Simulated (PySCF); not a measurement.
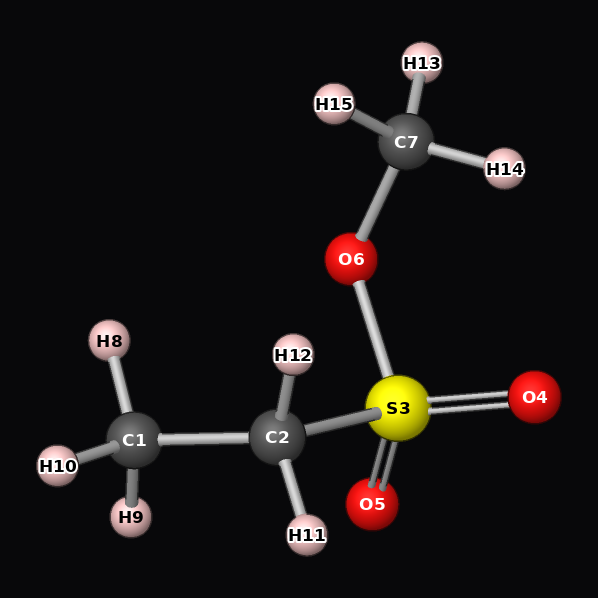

The questions are on ESP-fitted charges. The geometry was computed by an optimisation with GFN2-xTB. No frequency run is at hand to confirm it as a minimum. Level of theory: PBE0/pcSseg-1, gas phase (PySCF 2.14.0).

### Which atom carries the highest charge (most positive or least negative)?

S3 (1.05 e).

### And the lowest?

O4 (−0.53 e).

List the ESP-fitted charges.

| atom | value (e) |
| --- | --- |
| C1 | −0.10 |
| C2 | −0.16 |
| S3 | 1.05 |
| O4 | −0.53 |
| O5 | −0.49 |
| O6 | −0.34 |
| C7 | −0.06 |
| H8 | 0.04 |
| H9 | 0.05 |
| H10 | 0.07 |
| H11 | 0.11 |
| H12 | 0.08 |
| H13 | 0.12 |
| H14 | 0.10 |
| H15 | 0.08 |

Time and hardware: the PBE0/pcSseg-1 NMR shielding run behind this took 20 s of wall time on one thread of Intel Xeon Platinum 8488C. Shared host.
